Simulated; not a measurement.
## Nudged elastic band of WCl$_{2}$F$_{5}$ (part 2 of 2)

WCl$_{2}$F$_{5}$, multiplicity 2; UKS PBE/def2-SVP. One setting was made poor on purpose. It belongs to a series of runs on one base structure; here: band between the two ends.

Geometry of the input (Å):
```
W  0.0000  0.0000  0.0319
Cl 0.0000  0.0000  2.3384
F  1.8628  0.0000  -0.0022
F  0.0000  1.8628  -0.0022
F  -1.8628  0.0000  -0.0022
F  0.0000  -1.8628  -0.0022
F  0.0000  0.0000  -1.8348
Cl 0.0000  0.0000  5.2432
```

Output, continued
```
NEB iter   4: max|band force component| = 6.304e-1 eV/Å  barrier→ = 0.0365 eV  barrier← = 0.2184 eV  Δτ_max = 0.1951 Å  (446 SCF iters)
[...]
mean field -40421.48592294 eV, -1485.4622090009 hartree, gradient 1.4e-5 eV, S^2 0.751758; 9 other end points of the search recorded, 0 dependent functions left out
the calculation of the forces begins
reference -40421.48599490 eV, -1485.4622116453 hartree; 47, 46 occupied and 91, 92 virtual orbitals, 1437 factors
1437 factors; their error is unknown
mean field evaluation 2016: about -40421.4997 eV, gradient 8.1e-6 eV
mean field evaluation 2048: about -40421.3945 eV, gradient 8.0e-1 eV
mean field evaluation 2080: about -40420.4938 eV, gradient 3.9e0 eV
mean field -40421.49971105 eV, -1485.4627157046 hartree, gradient 1.9e-5 eV, S^2 0.751950; 9 other end points of the search recorded, 0 dependent functions left out
the calculation of the forces begins
reference -40421.49978272 eV, -1485.4627183383 hartree; 47, 46 occupied and 91, 92 virtual orbitals, 1437 factors
1437 factors; their error is unknown
mean field evaluation 2112: about -40421.5384 eV, gradient 6.5e-2 eV
mean field evaluation 2144: about -40405.4687 eV, gradient 3.4e1 eV
mean field evaluation 2176: about -40417.4994 eV, gradient 5.6e0 eV
mean field evaluation 2208: about -40421.0370 eV, gradient 6.5e-2 eV
mean field -40421.53842917 eV, -1485.4641385693 hartree, gradient 1.4e-5 eV, S^2 0.751961; 9 other end points of the search recorded, 0 dependent functions left out
the calculation of the forces begins
reference -40421.53850066 eV, -1485.4641411963 hartree; 47, 46 occupied and 91, 92 virtual orbitals, 1437 factors
1437 factors; their error is unknown
mean field evaluation 2240: about -40421.5672 eV, gradient 6.7e-6 eV
mean field evaluation 2272: about -40421.4556 eV, gradient 9.0e-1 eV
mean field evaluation 2304: about -40420.8989 eV, gradient 3.1e0 eV
mean field -40421.56718481 eV, -1485.4651953194 hartree, gradient 1.8e-5 eV, S^2 0.751981; 9 other end points of the search recorded, 0 dependent functions left out
the calculation of the forces begins
reference -40421.56725597 eV, -1485.4651979344 hartree; 47, 46 occupied and 91, 92 virtual orbitals, 1437 factors
1437 factors; their error is unknown
mean field evaluation 2336: about -40421.6866 eV, gradient 4.3e-1 eV
mean field evaluation 2368: about -40411.6925 eV, gradient 2.6e1 eV
mean field evaluation 2400: about -40418.8458 eV, gradient 7.8e0 eV
mean field evaluation 2432: about -40420.9672 eV, gradient 2.8e-1 eV
mean field -40421.59546020 eV, -1485.4662344210 hartree, gradient 9.1e-6 eV, S^2 0.752001; 9 other end points of the search recorded, 0 dependent functions left out
the calculation of the forces begins
reference -40421.59553100 eV, -1485.4662370229 hartree; 47, 46 occupied and 91, 92 virtual orbitals, 1437 factors
1437 factors; their error is unknown
mean field evaluation 2464: about -40421.6156 eV, gradient 1.1e-5 eV
mean field evaluation 2496: about -40421.4865 eV, gradient 9.9e-1 eV
mean field evaluation 2528: about -40420.9681 eV, gradient 3.0e0 eV
mean field -40421.61561523 eV, -1485.4669751045 hartree, gradient 2.2e-5 eV, S^2 0.751936; 9 other end points of the search recorded, 0 dependent functions left out
the calculation of the forces begins
reference -40421.61568568 eV, -1485.4669776935 hartree; 47, 46 occupied and 91, 92 virtual orbitals, 1437 factors
1437 factors; their error is unknown
mean field evaluation 2560: about -40421.4421 eV, gradient 5.1e-2 eV
mean field evaluation 2592: about -40409.8183 eV, gradient 2.6e1 eV
mean field evaluation 2624: about -40416.3324 eV, gradient 1.0e1 eV
mean field -40421.44210093 eV, -1485.4605985716 hartree, gradient 1.0e-5 eV, S^2 0.751690; 7 other end points of the search recorded, 0 dependent functions left out
the calculation of the forces begins
reference -40421.44217307 eV, -1485.4606012229 hartree; 47, 46 occupied and 91, 92 virtual orbitals, 1437 factors
NEB iter   5: max|band force component| = 1.209e-1 eV/Å  barrier→ = -0.0011 eV  barrier← = 0.1808 eV  CI = image 1  Δτ_max = 0.0000 Å  (3018 SCF iters)
```

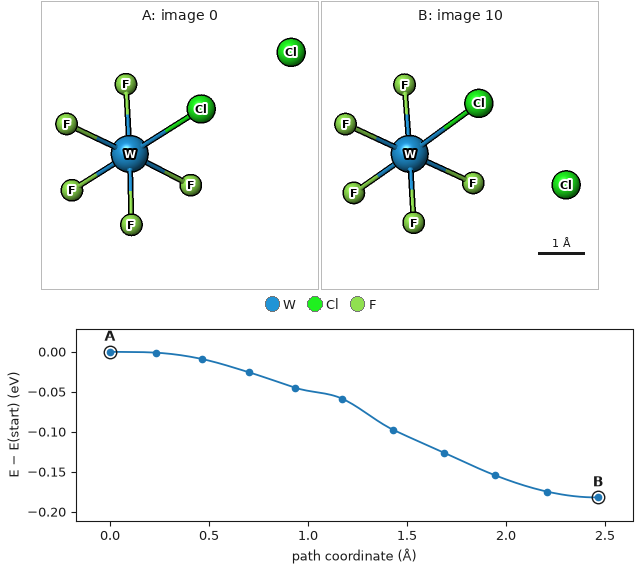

Images of the last band (counted from 0; ball-and-stick, seen at a tilt) above the energy along the path; the line is a cubic interpolation that uses the forces. No image lies above both ends; the end is 0.182 eV below the start. The path is 2.47 Å long. The band converged in 5 iterations.

```
Total energy: -40421.44217307 eV, -1485.4606012229 hartree
Atom 0 at     0.010210     0.010238     0.043538 Å, force    -0.002289    -0.002294    -0.024691 eV/Å
Atom 1 at     0.081215     0.081441     2.352616 Å, force     0.019517     0.019569    -0.082941 eV/Å
Atom 2 at     1.871491     0.013257    -0.044485 Å, force    -0.014899    -0.007673     0.002432 eV/Å
Atom 3 at     0.013218     1.871512    -0.044632 Å, force    -0.007652    -0.014891     0.002417 eV/Å
Atom 4 at    -1.852926     0.014670     0.060702 Å, force     0.020744    -0.007307     0.015911 eV/Å
Atom 5 at     0.014631    -1.852896     0.060849 Å, force    -0.007286     0.020753     0.015934 eV/Å
Atom 6 at    -0.045708    -0.045836    -1.821739 Å, force     0.006092     0.006109     0.027382 eV/Å
Atom 7 at    -0.092130    -0.092387     5.163146 Å, force    -0.014227    -0.014266     0.043555 eV/Å
Dipole moment:     0.006685     0.006704    -0.094274 e Å
this run last wrote the band of iteration 5 to [file]
```

The last band as extended XYZ (Å, eV, eV/Å)
```
8
Properties=species:S:1:pos:R:3:forces:R:3 image=0 energy=-40421.44100
W     0.0000    0.0000    0.0319    0.0000   0.0000  -0.0031
Cl    0.0000    0.0000    2.3384    0.0000   0.0000   0.0066
F     1.8628    0.0000   -0.0022   -0.0062   0.0000  -0.0015
F     0.0000    1.8628   -0.0022    0.0000  -0.0062  -0.0015
F    -1.8628    0.0000   -0.0022    0.0062   0.0000  -0.0015
F     0.0000   -1.8628   -0.0022    0.0000   0.0062  -0.0015
F     0.0000    0.0000   -1.8348    0.0000   0.0000   0.0078
Cl    0.0000    0.0000    5.2432    0.0000   0.0000  -0.0054
8
Properties=species:S:1:pos:R:3:forces:R:3 image=1 energy=-40421.44210
W     0.0102    0.0102    0.0435   -0.0023  -0.0023  -0.0247
Cl    0.0812    0.0814    2.3526    0.0195   0.0196  -0.0829
F     1.8715    0.0133   -0.0445   -0.0149  -0.0077   0.0024
F     0.0132    1.8715   -0.0446   -0.0077  -0.0149   0.0024
F    -1.8529    0.0147    0.0607    0.0207  -0.0073   0.0159
F     0.0146   -1.8529    0.0608   -0.0073   0.0208   0.0159
F    -0.0457   -0.0458   -1.8217    0.0061   0.0061   0.0274
Cl   -0.0921   -0.0924    5.1631   -0.0142  -0.0143   0.0436
8
Properties=species:S:1:pos:R:3:forces:R:3 image=2 energy=-40421.45008
W     0.0203    0.0204    0.0521    0.0081   0.0081  -0.0446
Cl    0.1654    0.1659    2.3549    0.0529   0.0530  -0.0690
F     1.8782    0.0218   -0.0902   -0.0070  -0.0138   0.0154
F     0.0217    1.8783   -0.0905   -0.0137  -0.0070   0.0154
F    -1.8410    0.0277    0.1269    0.0194  -0.0140   0.0049
F     0.0276   -1.8409    0.1272   -0.0139   0.0194   0.0049
F    -0.0830   -0.0832   -1.8088   -0.0147  -0.0147   0.0227
Cl   -0.1894   -0.1899    5.0982   -0.0309  -0.0310   0.0504
8
Properties=species:S:1:pos:R:3:forces:R:3 image=3 energy=-40421.46646
W     0.0303    0.0304    0.0607    0.0175   0.0176  -0.0780
Cl    0.2547    0.2555    2.3533    0.0452   0.0453  -0.0491
F     1.8841    0.0302   -0.1325   -0.0209  -0.0226   0.0054
F     0.0301    1.8841   -0.1330   -0.0225  -0.0209   0.0054
F    -1.8284    0.0432    0.1871    0.0410  -0.0204   0.0261
F     0.0431   -1.8283    0.1875   -0.0203   0.0410   0.0261
F    -0.1252   -0.1255   -1.7941   -0.0035  -0.0035   0.0591
Cl   -0.2888   -0.2896    5.0410   -0.0363  -0.0364   0.0050
8
Properties=species:S:1:pos:R:3:forces:R:3 image=4 energy=-40421.48592
W     0.0378    0.0379    0.0747    0.0280   0.0281  -0.0545
Cl    0.3409    0.3419    2.3544    0.0191   0.0192  -0.0422
F     1.8880    0.0334   -0.1533   -0.0325  -0.0318  -0.0348
F     0.0333    1.8881   -0.1538   -0.0317  -0.0324  -0.0349
F    -1.8169    0.0540    0.2473    0.0570  -0.0209   0.0568
F     0.0539   -1.8168    0.2479   -0.0209   0.0571   0.0569
F    -0.1612   -0.1616   -1.7716    0.0238   0.0239   0.0713
Cl   -0.3759   -0.3769    4.9244   -0.0429  -0.0431  -0.0187
8
Properties=species:S:1:pos:R:3:forces:R:3 image=5 energy=-40421.49971
W     0.0457    0.0459    0.0948   -0.0383  -0.0384  -0.0961
Cl    0.3948    0.3960    2.3560    0.0849   0.0852   0.0667
F     1.8951    0.0349   -0.1452   -0.0422  -0.0320  -0.0970
F     0.0348    1.8951   -0.1458   -0.0320  -0.0423  -0.0972
F    -1.8049    0.0604    0.3049    0.0467  -0.0035   0.0721
F     0.0603   -1.8047    0.3055   -0.0034   0.0468   0.0723
F    -0.1896   -0.1902   -1.7415    0.0719   0.0721   0.0215
Cl   -0.4362   -0.4375    4.7413   -0.0876  -0.0879   0.0576
8
Properties=species:S:1:pos:R:3:forces:R:3 image=6 energy=-40421.53843
W     0.0587    0.0589    0.1145   -0.0485  -0.0486  -0.0544
Cl    0.4853    0.4867    2.3653    0.0437   0.0439  -0.0825
F     1.8984    0.0110   -0.1877   -0.0395   0.0102  -0.0026
F     0.0109    1.8984   -0.1884    0.0102  -0.0396  -0.0026
F    -1.7845    0.0539    0.3800    0.0560   0.0325   0.0434
F     0.0539   -1.7842    0.3809    0.0324   0.0561   0.0434
F    -0.1939   -0.1944   -1.7181    0.0012   0.0011   0.0924
Cl   -0.5288   -0.5303    4.6235   -0.0555  -0.0556  -0.0372
8
Properties=species:S:1:pos:R:3:forces:R:3 image=7 energy=-40421.56718
W     0.0717    0.0719    0.1346   -0.1163  -0.1165  -0.0621
Cl    0.5487    0.5503    2.3594    0.0794   0.0796   0.0509
F     1.9036    0.0016   -0.2028    0.0025   0.0314  -0.0163
F     0.0016    1.9036   -0.2037    0.0314   0.0023  -0.0164
F    -1.7607    0.0613    0.4575   -0.0072   0.0646   0.0186
F     0.0612   -1.7603    0.4584    0.0645  -0.0071   0.0188
F    -0.2211   -0.2216   -1.6845   -0.0043  -0.0043   0.0502
Cl   -0.6050   -0.6067    4.4512   -0.0499  -0.0501  -0.0436
8
Properties=species:S:1:pos:R:3:forces:R:3 image=8 energy=-40421.59546
W     0.0761    0.0763    0.1571   -0.0417  -0.0417   0.0221
Cl    0.6111    0.6128    2.3649    0.0442   0.0441  -0.0099
F     1.8995    0.0055   -0.2233    0.0115   0.0272  -0.0167
F     0.0054    1.8995   -0.2242    0.0271   0.0115  -0.0168
F    -1.7452    0.0872    0.5315   -0.0210   0.0389   0.0183
F     0.0871   -1.7448    0.5325    0.0389  -0.0210   0.0185
F    -0.2636   -0.2643   -1.6435   -0.0177  -0.0177   0.0197
Cl   -0.6704   -0.6723    4.2749   -0.0412  -0.0413  -0.0352
8
Properties=species:S:1:pos:R:3:forces:R:3 image=9 energy=-40421.61562
W     0.0829    0.0831    0.1808   -0.0149  -0.0149   0.0190
Cl    0.6670    0.6688    2.3664    0.0131   0.0130  -0.0103
F     1.8941    0.0173   -0.2552    0.0114   0.0158  -0.0081
F     0.0171    1.8940   -0.2563    0.0158   0.0114  -0.0082
F    -1.7261    0.1229    0.6058   -0.0134   0.0190   0.0127
F     0.1228   -1.7256    0.6070    0.0190  -0.0134   0.0127
F    -0.3216   -0.3224   -1.5922   -0.0138  -0.0139   0.0112
Cl   -0.7362   -0.7381    4.1137   -0.0170  -0.0170  -0.0291
8
Properties=species:S:1:pos:R:3:forces:R:3 image=10 energy=-40421.62292
W     0.0900    0.0902    0.2039   -0.0068  -0.0067   0.0037
Cl    0.7128    0.7148    2.3692    0.0021   0.0018  -0.0070
F     1.8873    0.0346   -0.2889   -0.0009  -0.0124   0.0052
F     0.0345    1.8872   -0.2901   -0.0125  -0.0008   0.0050
F    -1.7054    0.1641    0.6778    0.0025   0.0109  -0.0069
F     0.1639   -1.7047    0.6792    0.0110   0.0025  -0.0069
F    -0.3862   -0.3872   -1.5330    0.0039   0.0040   0.0066
Cl   -0.7969   -0.7991    3.9519    0.0006   0.0008   0.0003
```

Summary

| quantity | value |
| --- | --- |
| outcome | converged |
| highest image above the start | −0.001 eV |
| highest image above the end | 0.181 eV |
| wall time | 7.2 min (CPU time 28 min) |
| peak memory | 0.43 GiB |

Notes

A deliberately poor setting: loose force. Whether the highest image is a saddle point, and of what order, was not checked.

Hardware: 4 threads of Arm Neoverse V2. The host was shared with other jobs. The program was a development build.
